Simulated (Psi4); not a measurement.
# C2H8BN (SMILES BN(C)C), step by step

Aim: a structure relaxation (singlet C2H8BN, MP2/def2-SVPD), then the energy (doublet C2H8BN+, UMP2/def2-SVPD), then a structure relaxation (doublet C2H8BN+, UMP2/def2-SVPD), then the energy (doublet C2H8BN−, UMP2/def2-SVPD), then a structure relaxation (doublet C2H8BN−, UMP2/def2-SVPD) of C2H8BN. 

The results are computed with Psi4 1.11.

## Step 1: The system as given

C2H8BN has 12 atoms, charge 0, and is taken as a singlet. As SMILES, `BN(C)C`. The coordinates come from a PBE0-D4/def2-TZVP (4 decimals) relaxation. The run starts from this shape.

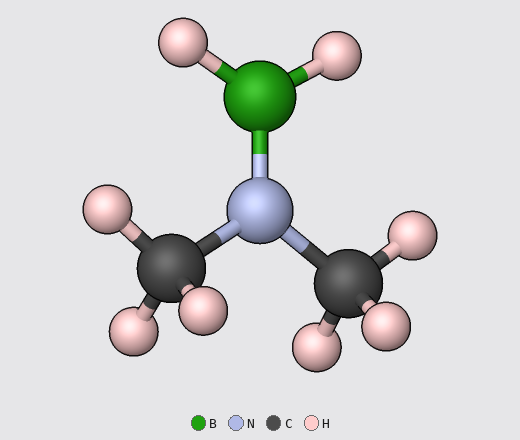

Viewed from a chosen angle; boron green, nitrogen light blue, carbon dark grey, hydrogen pink.

## Step 2: A structure relaxation at MP2/def2-SVPD (density fitting, density fitting for correlation) (run 1)

Input file c2h8bn.sdf:

```

     RDKit          3D

 12 11  0  0  0  0  0  0  0  0999 V2000
   -0.1144    1.5706    0.0197 B   0  0  0  0  0  0  0  0  0  0  0  0
   -0.0085    0.1900    0.0049 N   0  0  0  0  0  0  0  0  0  0  0  0
   -0.5780   -0.6633    1.0229 C   0  0  0  0  0  0  0  0  0  0  0  0
    0.6827   -0.5446   -1.0301 C   0  0  0  0  0  0  0  0  0  0  0  0
    0.3890    2.2001   -0.8661 H   0  0  0  0  0  0  0  0  0  0  0  0
   -0.7064    2.0970    0.9180 H   0  0  0  0  0  0  0  0  0  0  0  0
   -1.3010   -1.3624    0.5868 H   0  0  0  0  0  0  0  0  0  0  0  0
   -1.0835   -0.0576    1.7728 H   0  0  0  0  0  0  0  0  0  0  0  0
    0.2010   -1.2575    1.5148 H   0  0  0  0  0  0  0  0  0  0  0  0
    0.0024   -1.2393   -1.5365 H   0  0  0  0  0  0  0  0  0  0  0  0
    1.0896    0.1470   -1.7655 H   0  0  0  0  0  0  0  0  0  0  0  0
    1.5040   -1.1352   -0.6077 H   0  0  0  0  0  0  0  0  0  0  0  0
  2  1  1  0
  3  2  1  0
  4  2  1  0
  5  1  1  0
  6  1  1  0
  7  3  1  0
  8  3  1  0
  9  3  1  0
 10  4  1  0
 11  4  1  0
 12  4  1  0
M  END
$$$$
```

Input file c2h8bn.py:

```python
import psi4
from rdkit import Chem

psi4.set_memory(1600000000)
psi4.set_num_threads(1)
psi4.set_output_file('psi4.out', False)

rd = Chem.SDMolSupplier('c2h8bn.sdf', removeHs=False, sanitize=False)[0]
xyz = rd.GetConformer().GetPositions()
atoms = '\n'.join(f'{a.GetSymbol()} {x:.4f} {y:.4f} {z:.4f}' for a, (x, y, z) in zip(rd.GetAtoms(), xyz))
mol = psi4.geometry('0 1\n' + atoms + '\nsymmetry c1')

psi4.set_options(dict(basis='def2-SVPD', num_frozen_docc=4))

e_tot = psi4.optimize("mp2", molecule=mol)
print('E =', round(e_tot, 9))
print(mol.to_string(dtype='xyz', units='Angstrom'))
for k, v in sorted(psi4.core.scalar_variables().items()):
    print(f'{k:45s} {v:18.10f}')
```

The run is started by

```
$ python c2h8bn.py
```

psi4.out:

```text
[...]
  Running in c1 symmetry.
[...]
  Nuclear repulsion =  121.933460958347425
[...]
  Multiplicity = 1
[...]
  Nalpha       = 16
  Nbeta        = 16
[...]
    Number of basis functions: 144
[...]
   @DF-RHF iter   1:  -159.35006435939442   -6.32105e-01   2.44808e-03 DIIS/ADIIS
[...]
   @DF-RHF iter   9:  -159.43691696275687    8.52651e-14   4.78608e-11 DIIS
[...]
  @DF-RHF Final Energy:  -159.43691696275687
   => Energetics <=
    Nuclear Repulsion Energy =            121.1063999567021199
    One-Electron Energy =                -453.7538967399874537
    Two-Electron Energy =                 173.2105798205284373
    Total Energy =                       -159.4369169627568681
[...]
 Multipole Moments:
 ------------------------------------------------------------------------------------
     Multipole            Electronic (a.u.)      Nuclear  (a.u.)        Total (a.u.)
 ------------------------------------------------------------------------------------
 L = 1.  Multiply by 2.5417464519 to convert [e a0] to [Debye]
 Dipole X            :         -0.1531432            0.2027578            0.0496145
 Dipole Y            :          2.0033193           -2.6508039           -0.6474845
 Dipole Z            :          0.0217879           -0.0287557           -0.0069678
 Magnitude           :                                                    0.6494200
[...]
  -Total Gradient:
     Atom            X                  Y                   Z
    ------   -----------------  -----------------  -----------------
       1        0.000017076555    -0.000047821158     0.000008049419
       2        0.000005176473    -0.000064200718    -0.000001285456
       3       -0.000009414802     0.000003917766     0.000012813121
       4        0.000005601259     0.000005517451    -0.000013851110
       5       -0.000014175415     0.000030097422     0.000008046254
       6       -0.000000857472     0.000031310233    -0.000013913417
       7        0.000000070749     0.000004642655    -0.000010798391
       8       -0.000000554121     0.000010687603    -0.000000619869
       9        0.000009393378     0.000006272544    -0.000006647802
      10       -0.000009736688     0.000003876486     0.000005443658
      11       -0.000000982584     0.000010676178     0.000000905385
      12       -0.000001597329     0.000005023539     0.000011858208
[...]
    Final optimized geometry and variables:
    Molecular point group: c1
    Full point group: C1
    Geometry (in Angstrom), charge = 0, multiplicity = 1:
    B           -0.114813220536     1.499344847837     0.016185265141
    N           -0.008081844674     0.105802061339     0.001153793565
    C           -0.581309305043    -0.754578271385     1.025821521921
    C            0.687721368046    -0.635092906110    -1.040823902465
    H            0.392050179456     2.128274773337    -0.875209570301
    H           -0.710262045085     2.024486353378     0.919907698644
    H           -1.306293513449    -1.455712791356     0.581076708639
    H           -1.090620627881    -0.147598177942     1.781206168500
    H            0.206222555835    -1.350025027830     1.515947012437
    H           -0.000821809619    -1.332763246417    -1.544960008079
    H            1.097514856181     0.058424305278    -1.782128324536
[...]
```

It took 33 s on 1 thread of Intel Xeon Platinum 8259CL at 2.50GHz (Skylake/Cascade Lake), shared host; peak memory 0.4 GiB.

The path in brief:

| step | energy from the first frame kept (eV) | largest force (eV/Å) |
| --- | --- | --- |
| 0 | 0.0000 | 0.4867 |
| 1 | -0.0126 | 0.0553 |
| 2 | -0.0128 | 0.0198 |
| 3 | -0.0128 | 0.0033 |

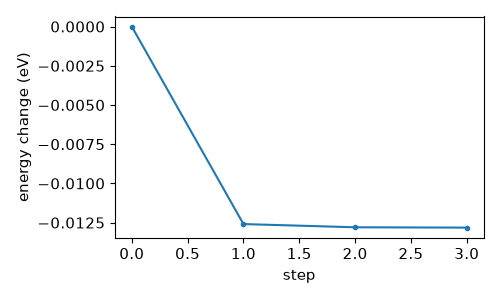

Energy along the run.

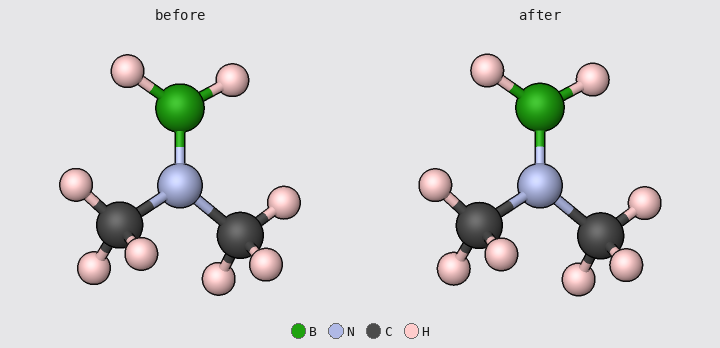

Before and after, at one scale.

After the run. Bond lengths: B1–N2 1.398 Å, N2–C3 1.456 Å, N2–C4 1.456 Å, B1–H5 1.203 Å, B1–H6 1.203 Å, C3–H7 1.102 Å, C3–H8 1.095 Å, C3–H9 1.102 Å, C4–H10 1.102 Å, C4–H11 1.095 Å, C4–H12 1.102 Å. Some angles: B1–N2–C3 123.5°, B1–N2–C4 123.5°, C3–N2–C4 113.0°, N2–B1–H5 118.8°, N2–B1–H6 118.8°, N2–C3–H7 110.5°, N2–C3–H8 110.0°, N2–C3–H9 110.5°, N2–C4–H10 110.5°, N2–C4–H11 110.0°.

## Step 3: The doublet cation: a single-point energy at UMP2/def2-SVPD (density fitting, density fitting for correlation) (run 2)

Input file input.in:

```
memory 1600 mb

molecule {
  1 2
  B
  N 1 r2
  C 2 r3 1 a3
  C 2 r4 1 a4 3 d4
  H 1 r5 2 a5 4 d5
  H 1 r6 5 a6 2 d6
  H 3 r7 2 a7 1 d7
  H 3 r8 7 a8 2 d8
  H 3 r9 8 a9 7 d9
  H 4 r10 2 a10 1 d10
  H 4 r11 10 a11 2 d11
  H 4 r12 11 a12 10 d12

  r2 = 1.397705
  r3 = 1.455606
  a3 = 123.4822
  r4 = 1.455605
  a4 = 123.48233
  d4 = 179.99653
  r5 = 1.202933
  a5 = 118.75914
  d5 = 0.0042
  r6 = 1.202932
  a6 = 122.48167
  d6 = -179.98699
  r7 = 1.102266
  a7 = 110.5462
  d7 = 120.35525
  r8 = 1.094728
  a8 = 108.97135
  d8 = 120.94263
  r9 = 1.102264
  a9 = 108.97157
  d9 = -117.38852
  r10 = 1.102266
  a10 = 110.54624
  d10 = -120.35265
  r11 = 1.094728
  a11 = 108.97139
  d11 = -120.94264
  r12 = 1.102264
  a12 = 108.97134
  d12 = 117.3885
  symmetry c1
}

set {
  basis           def2-SVPD
  reference       uhf
  num_frozen_docc 4
}

energy("mp2")
print_variables()
```

The run is started by

```
$ psi4 -n 1 input.in input.out
```

input.out:

```text
[...]
  Running in c1 symmetry.
[...]
  Nuclear repulsion =  121.106386170039698
[...]
  Multiplicity = 2
[...]
  Nalpha       = 16
  Nbeta        = 15
[...]
    Number of basis functions: 144
[...]
   @DF-UHF iter   1:  -159.02378400533777   -3.91074e-01   2.12091e-03 ADIIS/DIIS
[...]
   @DF-UHF iter  14:  -159.13235201339370   -1.18519e-11   4.38622e-09 DIIS
[...]
   @S^2 Observed:                7.630934159E-01
[...]
    Orbital Energies [Eh]
    ---------------------
    Alpha Occupied:
       1A    -15.923787     2A    -11.489664     3A    -11.489642
       4A     -7.850132     5A     -1.544111     6A     -1.201282
       7A     -1.146217     8A     -0.965886     9A     -0.940524
      10A     -0.897277    11A     -0.806370    12A     -0.781547
      13A     -0.772136    14A     -0.756618    15A     -0.720056
      16A     -0.689669
    Alpha Virtual:
      17A     -0.099153    18A     -0.071368    19A     -0.029278
      20A     -0.023727    21A     -0.002276    22A      0.014084
      23A      0.020300    24A      0.028130    25A      0.029711
[...]
  @DF-UHF Final Energy:  -159.13235201339370
   => Energetics <=
    Nuclear Repulsion Energy =            121.1063861700396984
    One-Electron Energy =                -445.5880437705186523
    Two-Electron Energy =                 165.3493055870852686
    Total Energy =                       -159.1323520133936995
  UHF NO Occupations:
  HONO-2 :   14  A 1.9980524
  HONO-1 :   15  A 1.9974577
[...]
 Multipole Moments:
 ------------------------------------------------------------------------------------
     Multipole            Electronic (a.u.)      Nuclear  (a.u.)        Total (a.u.)
 ------------------------------------------------------------------------------------
 L = 1.  Multiply by 2.5417464519 to convert [e a0] to [Debye]
 Dipole X            :         -0.0003661            0.0003127           -0.0000533
 Dipole Y            :         -0.0000009            0.0000001           -0.0000008
 Dipole Z            :         -2.2323899            2.6587034            0.4263135
 Magnitude           :                                                    0.4263135
[...]
```

Run time: 5.4 s. Hardware: 1 thread of Intel Xeon Platinum 8259CL at 2.50GHz (Skylake/Cascade Lake), shared host; peak memory 0.27 GiB.

## Step 4: The doublet cation: a structure relaxation at UMP2/def2-SVPD (density fitting, density fitting for correlation) (run 3)

Input file calc.in:

```
memory 1600 MB

molecule mol {
  1 2
  B     -0.115273     1.584222     0.019967
  N     -0.008542     0.190679     0.004935
  C     -0.581769    -0.669701     1.029603
  C      0.687262    -0.550216    -1.037042
  H      0.391590     2.213152    -0.871428
  H     -0.710722     2.109363     0.923689
  H     -1.306753    -1.370836     0.584858
  H     -1.091080    -0.062721     1.784988
  H      0.205763    -1.265148     1.519728
  H     -0.001282    -1.247886    -1.541179
  H      1.097055     0.143301    -1.778347
  H      1.511212    -1.142266    -0.606264
  symmetry c1
}

set basis def2-SVPD
set reference uhf
set geom_maxiter 50
set num_frozen_docc 4

E, wfn = opt("mp2", return_wfn=True)
```

The run is started by

```
$ psi4 calc.in calc.out -n 1
```

calc.out (excerpt; [...] marks lines left out):

```text
[...]
  Running in c1 symmetry.
[...]
  Nuclear repulsion =  121.106401641611143
[...]
  Multiplicity = 2
[...]
  Nalpha       = 16
  Nbeta        = 15
[...]
    Number of basis functions: 144
[...]
   @DF-UHF iter   1:  -159.02378406168887   -3.91072e-01   2.12091e-03 ADIIS/DIIS
[...]
	Warning: cc_lambda option is changed to TRUE
	For this residual convergence, default PCG convergence is:     1.00e-07
[...]
	DF-SCS-MP2 Total Energy (a.u.)     :  -159.65835974548054
	DF-SOS-MP2 Total Energy (a.u.)     :  -159.66167758129168
[...]
   @DF-UHF iter  12:  -159.14399133287330   -8.52651e-14   5.71151e-11 DIIS
[...]
   @S^2 Observed:                7.643836687E-01
[...]
  @DF-UHF Final Energy:  -159.14399133287330
   => Energetics <=
    Nuclear Repulsion Energy =            119.6651474765861281
    One-Electron Energy =                -442.9189090249143419
    Two-Electron Energy =                 164.1097702154549154
    Total Energy =                       -159.1439913328732985
  UHF NO Occupations:
  HONO-2 :   14  A 1.9979303
  HONO-1 :   15  A 1.9971773
[...]
 Multipole Moments:
 ------------------------------------------------------------------------------------
     Multipole            Electronic (a.u.)      Nuclear  (a.u.)        Total (a.u.)
 ------------------------------------------------------------------------------------
 L = 1.  Multiply by 2.5417464519 to convert [e a0] to [Debye]
 Dipole X            :         -0.1945332            0.2095297            0.0149965
 Dipole Y            :          2.5268869           -2.7258956           -0.1990087
 Dipole Z            :          0.0266414           -0.0289387           -0.0022973
 Magnitude           :                                                    0.1995862
[...]
	DF-SCS-MP2 Total Energy (a.u.)     :  -159.67002166238100
	DF-SOS-MP2 Total Energy (a.u.)     :  -159.67349831484029
	DF-SCS(N)-MP2 Total Energy (a.u.)  :  -159.34069590517950
[...]
	DF-MP2 Total Energy (a.u.)         :  -159.66306835746244
[...]
```

Standard output:

```text
Optimizer: Optimization complete!
```

Wall time 2 min (1 thread of Intel Xeon Platinum 8259CL at 2.50GHz (Skylake/Cascade Lake), shared host); peak memory 0.76 GiB.

The path in brief:

| step | energy from the first frame kept (eV) | largest force (eV/Å) |
| --- | --- | --- |
| 0 | 0.0000 | 5.5951 |
| 1 | -0.2801 | 1.2137 |
| 2 | -0.3054 | 0.3912 |
| 3 | -0.3083 | 0.1279 |
| 4 | -0.3087 | 0.0373 |
| 5 | -0.3087 | 0.0112 |

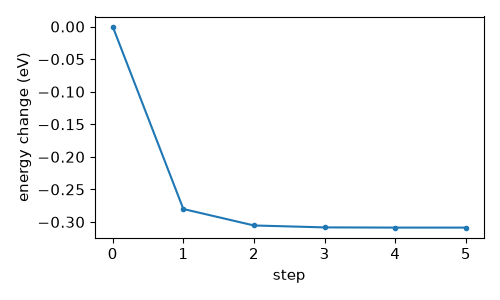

Energy along the run.

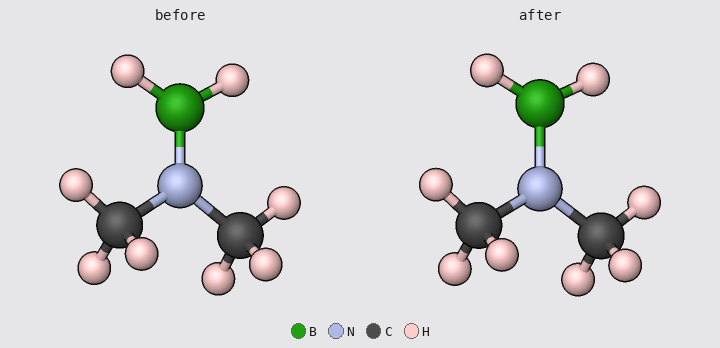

Before and after, at one scale.

After the run. Bond lengths: B1–N2 1.528 Å, N2–C3 1.442 Å, N2–C4 1.442 Å, B1–H5 1.187 Å, B1–H6 1.187 Å, C3–H7 1.104 Å, C3–H8 1.092 Å, C3–H9 1.104 Å, C4–H10 1.104 Å, C4–H11 1.092 Å, C4–H12 1.104 Å. Some angles: B1–N2–C3 121.5°, B1–N2–C4 121.5°, C3–N2–C4 117.1°, N2–B1–H5 115.9°, N2–B1–H6 115.9°, N2–C3–H7 108.6°, N2–C3–H8 111.0°, N2–C3–H9 108.6°, N2–C4–H10 108.6°, N2–C4–H11 111.0°.

(Continued in part 2 of 2.)
